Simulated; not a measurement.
# Layer-resolved density of states of N/Mo(110)

The density of states of N/Mo(110), projected onto the atoms of each layer (PBE, 6 × 6 k-points in the plane). Symbols along the top name the layers, the dashed line is the Fermi level. The brightest or darkest 1 % of values share one colour.

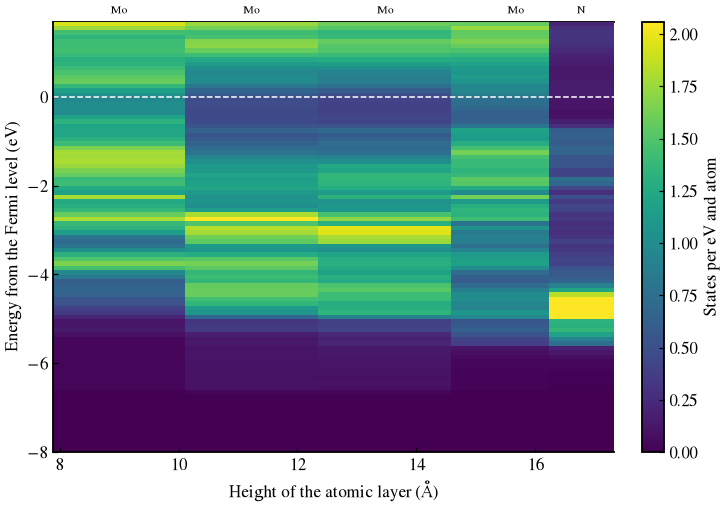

The filled N states in this window gather around −4.8 eV: 57 % of them lie within 0.75 eV of it. Within 1 eV of the Fermi level the Mo layer at 9.0 Å has the most states, 1.25 per eV and atom, and the N layer at 16.8 Å (one atom a cell, where full layers have four) the fewest, 0.22. There is one N atom to 28.1 Å² of surface. N sits on the upper face alone. The lower face is bare. Only some of the empty bands were computed, so the map stops below the last of them and may lack states near its top.

Run time: 5 min on 4 threads of Arm Neoverse V2, shared host (relaxation of atoms and DOS, PBE, Mo16N, 17 atoms, k-mesh 6×6×1, cutoff 420 eV).
